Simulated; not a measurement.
## SiCl$_{2}$F: geometry relaxation

The run: geometry relaxation of SiCl$_{2}$F, multiplicity 2. Method and program: wB97X-V/def2-SVP, UKS.

Figures and captions count atoms from 1; the log counts them from 0 in places.

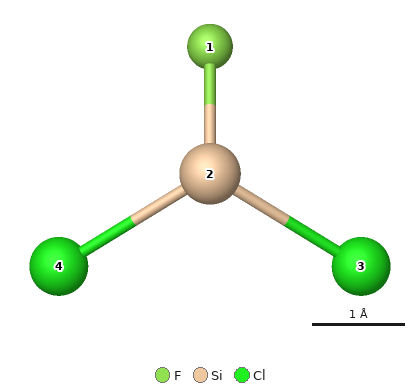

**Figure 1.** The input geometry (ball-and-stick view, seen on its broad side; atoms are numbered from 1 in the order of the input). Bond lengths as drawn: Cl–Si 2.02 Å and F–Si 1.58 Å.

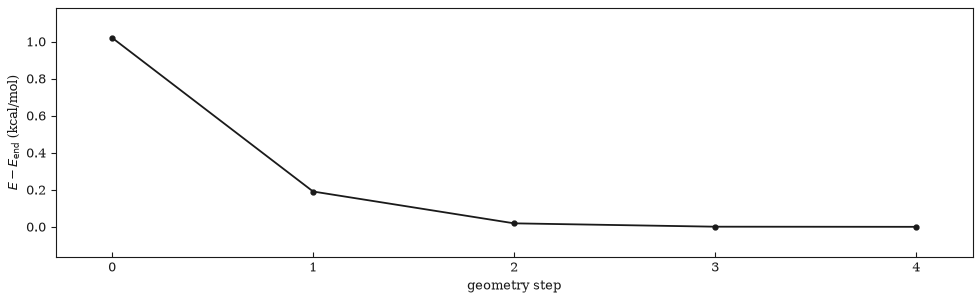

**Figure 2.** Progress of the relaxation, step by step (the first geometry is step 0 here and step 1 in the log).

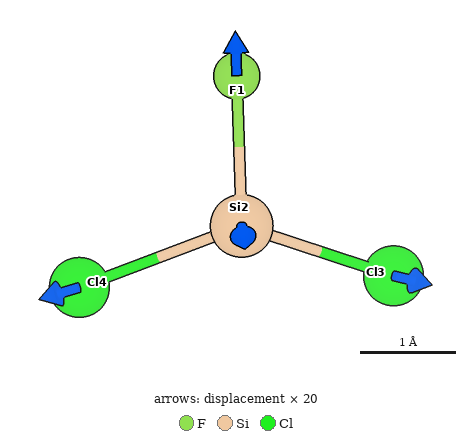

**Figure 3.** The starting structure with the displacements as blue arrows, magnified 20 times (ball-and-stick view, seen at a tilt). The two geometries are laid on each other by the best rigid fit. After 4 geometry steps the energy has fallen by 1.02 kcal/mol. Largest force component: 1.3 eV/Å at the start, 0.00085 eV/Å at the end. The largest moves after the best rigid fit, 0.024 Å, are those of F1, Cl3 and Cl4. Largest moves by element: F 0.024 Å, Cl 0.024 Å, Si 0.021 Å. Among the contacts that change: F1–Si2 1.581 → 1.617 Å, Si2–Cl3 2.024 → 2.052 Å. (Atoms are counted from 1 in the order of the input.)

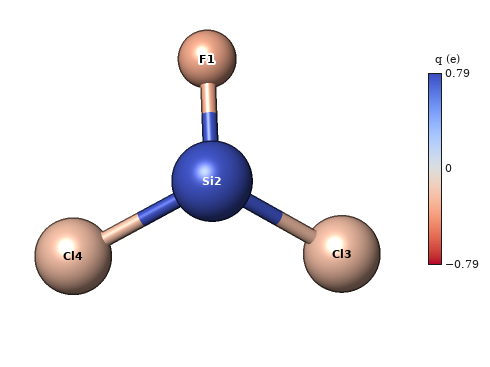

**Figure 4.** Mulliken charges, as the colour of each atom (ball-and-stick view, seen on its broad side; atoms are numbered from 1 in the order of the input). By element: F −0.31, Si +0.75 and Cl −0.22 e.

The input that produced these results follows, with the program's output.

**Input**
```yaml
crystal:
  periodic: [false, false, false]
  atoms:
    - symbol: F
      position_ang: [0.035500, -0.682700, 1.466900]
    - symbol: Si
      position_ang: [0.115700, -0.048400, 0.020800]
    - symbol: Cl
      position_ang: [-0.511900, 1.872300, 0.131500]
    - symbol: Cl
      position_ang: [-1.092800, -1.108700, -1.208300]
basis:
  gaussian: {orbitals: def2-SVP}
magnetization: {spin_polarized: true, initial_magnetization: 1}
hamiltonian: {xc: {name: wB97X-V}}
relax: {}
```

Command:
```bash
dft run molecule.yaml --threads 1 --pin off --max-ram 3480MiB --events-out events.jsonl --progress --plain --runs-dir runs
```

**Log**
```
The last accepted step is kept in runs//last_step.txt (removed where the run ends without a failure and the disk answers)
Functional definition: wB97X-V
  name "wB97X-V"
  parameter omega = 0.3/bohr
  parameter cx = 0.167
  parameter cx1 = 0.603
  parameter cx2 = 1.194
  parameter css0 = 0.556
  parameter css1 = -0.257
  parameter cos0 = 1.219
  parameter cos1 = -1.850
  parameter b = 6.0
  parameter c = 0.01
  exchange = spin_sum(e_x_unif_sr(omega)*poly(b97_u_x, 1 - cx, cx1, cx2)) + cx*exact_x_sr(omega) + exact_x_lr(omega)
  correlation = spin_sum(e_c_pw_same_spin*poly(b97_u_same, css0, css1))
      + integral(e_c_pw_opposite_spin*poly(b97_u_opposite, cos0, cos1)) + vv10(b, c)
657 factors; integrals over basis functions are off by at most 2.7e-4 eV
219 factors; integrals over basis functions are off by at most 4.3e-7 eV
mean field evaluation 1: about -35622.0296 eV, gradient 2.2e1 eV
mean field evaluation 2: about -35622.2166 eV, gradient 2.4e1 eV
mean field evaluation 4: about -35624.0298 eV, gradient 8.7e-1 eV
mean field evaluation 8: about -35624.0451 eV, gradient 1.6e-2 eV
mean field evaluation 16: about -35624.0451 eV, gradient 2.2e-5 eV
mean field -35624.04513922 eV, -1309.1595120212 hartree, gradient 2.2e-5 eV, S^2 0.751757; 0 other end points of the search recorded, 0 dependent functions left out
the calculation of the forces begins
reference -35624.04513883 eV, -1309.1595120068 hartree; 29, 28 occupied and 39, 40 virtual orbitals, 657 factors
relax step   1: F+E_penalty+E_count = -35624.04513922 eV  Δ(F+E_penalty+E_count) = +0.000e0 eV  max|allowed force component| = 1.314e0 eV/Å  Δτ_max = 0.0000 Å  (28 SCF iters, accepted)
these checks for a lower state are left out or cut short: starts, cluster_reference, orbital_swaps, neighbouring_geometries, increment
657 factors; integrals over basis functions are off by at most 2.7e-4 eV
219 factors; integrals over basis functions are off by at most 4.4e-7 eV
mean field -35624.08113116 eV, -1309.1608347006 hartree, gradient 5.2e-5 eV, S^2 0.752055; 0 other end points of the search recorded, 0 dependent functions left out
the calculation of the forces begins
reference -35624.08113072 eV, -1309.1608346844 hartree; 29, 28 occupied and 39, 40 virtual orbitals, 657 factors
relax step   2: F+E_penalty+E_count = -35624.08113116 eV  Δ(F+E_penalty+E_count) = -3.599e-2 eV  max|allowed force component| = 7.107e-1 eV/Å  Δτ_max = 0.0259 Å  (29 SCF iters, accepted)
these checks for a lower state are left out or cut short: starts, cluster_reference, orbital_swaps, neighbouring_geometries, increment
657 factors; integrals over basis functions are off by at most 2.8e-4 eV
219 factors; integrals over basis functions are off by at most 4.5e-7 eV
mean field -35624.08858144 eV, -1309.1611084934 hartree, gradient 4.4e-5 eV, S^2 0.752041; 0 other end points of the search recorded, 0 dependent functions left out
the calculation of the forces begins
reference -35624.08858100 eV, -1309.1611084773 hartree; 29, 28 occupied and 39, 40 virtual orbitals, 657 factors
relax step   3: F+E_penalty+E_count = -35624.08858144 eV  Δ(F+E_penalty+E_count) = -7.450e-3 eV  max|allowed force component| = 1.943e-1 eV/Å  Δτ_max = 0.0133 Å  (29 SCF iters, accepted)
these checks for a lower state are left out or cut short: starts, cluster_reference, orbital_swaps, neighbouring_geometries, increment
657 factors; integrals over basis functions are off by at most 2.8e-4 eV
219 factors; integrals over basis functions are off by at most 4.5e-7 eV
mean field -35624.08936618 eV, -1309.1611373321 hartree, gradient 4.5e-5 eV, S^2 0.752039; 0 other end points of the search recorded, 0 dependent functions left out
the calculation of the forces begins
reference -35624.08936574 eV, -1309.1611373159 hartree; 29, 28 occupied and 39, 40 virtual orbitals, 657 factors
relax step   4: F+E_penalty+E_count = -35624.08936618 eV  Δ(F+E_penalty+E_count) = -7.847e-4 eV  max|allowed force component| = 2.032e-2 eV/Å  Δτ_max = 0.0075 Å  (31 SCF iters, accepted)
these checks for a lower state are left out or cut short: starts, cluster_reference, orbital_swaps, neighbouring_geometries, increment
657 factors; integrals over basis functions are off by at most 2.8e-4 eV
219 factors; integrals over basis functions are off by at most 4.5e-7 eV
mean field evaluation 32: about -35624.0826 eV, gradient 1.0e-1 eV
mean field -35624.08939845 eV, -1309.1611385178 hartree, gradient 7.2e-5 eV, S^2 0.752036; 0 other end points of the search recorded, 0 dependent functions left out
the calculation of the forces begins
reference -35624.08939801 eV, -1309.1611385017 hartree; 29, 28 occupied and 39, 40 virtual orbitals, 657 factors
relax step   5: F+E_penalty+E_count = -35624.08939845 eV  Δ(F+E_penalty+E_count) = -3.226e-5 eV  max|allowed force component| = 8.531e-4 eV/Å  Δτ_max = 0.0018 Å  (23 SCF iters, accepted)
657 factors; integrals over basis functions are off by at most 2.8e-4 eV
219 factors; integrals over basis functions are off by at most 4.5e-7 eV
mean field -35624.08939845 eV, -1309.1611385178 hartree, gradient 7.2e-5 eV, S^2 0.752036; 1 other end points of the search recorded, 0 dependent functions left out
the calculation of the forces begins
reference -35624.08939801 eV, -1309.1611385017 hartree; 29, 28 occupied and 39, 40 virtual orbitals, 657 factors
Total energy: -35624.08939801 eV, -1309.1611385017 hartree
Atom 0 at     0.034255    -0.692544     1.489310 Å, force    -0.000599     0.000499    -0.000853 eV/Å
Atom 1 at     0.133768    -0.046910     0.009632 Å, force    -0.000041     0.000250    -0.000533 eV/Å
Atom 2 at    -0.516560     1.895763     0.134535 Å, force     0.000356    -0.000191     0.000776 eV/Å
Atom 3 at    -1.104963    -1.123809    -1.222578 Å, force     0.000284    -0.000558     0.000611 eV/Å
Dipole moment:     0.183394     0.019911    -0.123817 e Å
```

**Trajectory as extended XYZ (Å, eV, eV/Å), 5 frames, from step=1 to step=5**
```
4
Properties=species:S:1:pos:R:3:forces:R:3 step=1 energy=-35624.04514
F     0.0355   -0.6827    1.4669   -0.1206  -0.5670   1.3137
Si    0.1157   -0.0484    0.0208    0.7437   0.3080  -1.0094
Cl   -0.5119    1.8723    0.1315   -0.2205   0.5980   0.0583
Cl   -1.0928   -1.1087   -1.2083   -0.4026  -0.3391  -0.3625
4
Properties=species:S:1:pos:R:3:forces:R:3 step=2 energy=-35624.08113
F     0.0309   -0.6868    1.4779   -0.0261  -0.2996   0.6779
Si    0.1411   -0.0516    0.0169   -0.0953   0.3379  -0.7107
Cl   -0.5188    1.8941    0.1361    0.0507  -0.0703  -0.0066
Cl   -1.1067   -1.1233   -1.2200    0.0706   0.0319   0.0393
4
Properties=species:S:1:pos:R:3:forces:R:3 step=3 energy=-35624.08858
F     0.0369   -0.6926    1.4882   -0.0358  -0.0578   0.1440
Si    0.1290   -0.0475    0.0130    0.0221   0.0830  -0.1943
Cl   -0.5147    1.9005    0.1354   -0.0024  -0.0601   0.0038
Cl   -1.1048   -1.1279   -1.2257    0.0161   0.0348   0.0465
4
Properties=species:S:1:pos:R:3:forces:R:3 step=4 energy=-35624.08937
F     0.0336   -0.6925    1.4894    0.0078   0.0052  -0.0149
Si    0.1355   -0.0471    0.0093   -0.0203  -0.0042   0.0182
Cl   -0.5173    1.8948    0.1342    0.0069   0.0028  -0.0001
Cl   -1.1053   -1.1227   -1.2220    0.0056  -0.0038  -0.0031
4
Properties=species:S:1:pos:R:3:forces:R:3 step=5 energy=-35624.08940
F     0.0343   -0.6925    1.4893   -0.0006   0.0005  -0.0009
Si    0.1338   -0.0469    0.0096    0.0000   0.0003  -0.0005
Cl   -0.5166    1.8958    0.1345    0.0004  -0.0002   0.0008
Cl   -1.1050   -1.1238   -1.2226    0.0003  -0.0006   0.0006
```

**Summary**

| quantity | value |
| --- | --- |
| outcome | converged |
| total energy | −1309.161139 hartree |
| basis functions | 68 |
| largest force | 0.001 eV/Å |
| ⟨S²⟩ | 0.752 |
| SCF solution under orbital rotations | stable |
| dipole moment | 1.07 D |
| hardware | 1 thread of AMD EPYC (Zen 5), 64 GiB of memory available, shared host |
| wall time | 26 s |
| peak memory | 0.3 GiB |
